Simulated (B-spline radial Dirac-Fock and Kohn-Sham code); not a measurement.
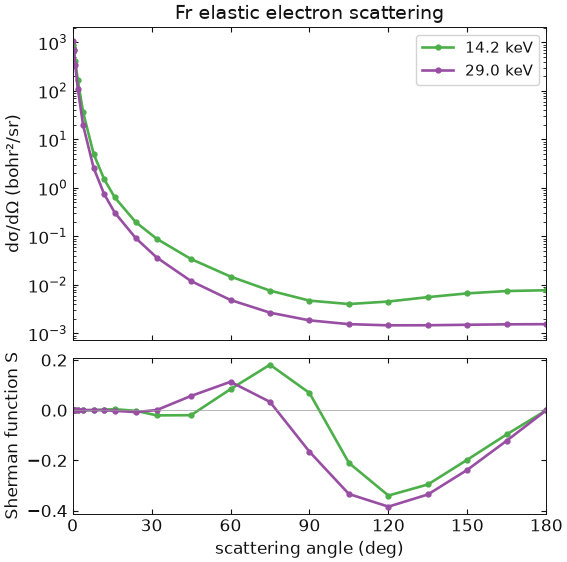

Differential cross section for elastic electron scattering and the Sherman function against angle at 14.2 keV and 29.0 keV, computed at the marked angles. System: the francium atom. Level of theory: Dirac partial waves in the static Dirac–Fock field with Furness–McCarthy exchange, no polarisation or absorption; calculated with a radial B-spline solver.

At 14.2 keV the cross section is 880 bohr²/sr at 0°, 0.0047 at 90° and 0.0078 at 180°, with a minimum near 105°; among the marked angles the Sherman function is largest in size at 120° (−0.34), though it can peak far more sharply between them at a deep minimum; the integral is 3.36 bohr². At 29.0 keV the cross section is 1040 bohr²/sr at 0°, 0.0019 at 90° and 0.0016 at 180°, without a marked minimum on this grid; among the marked angles the Sherman function is largest in size at 120° (−0.38); the integral is 2.17 bohr².
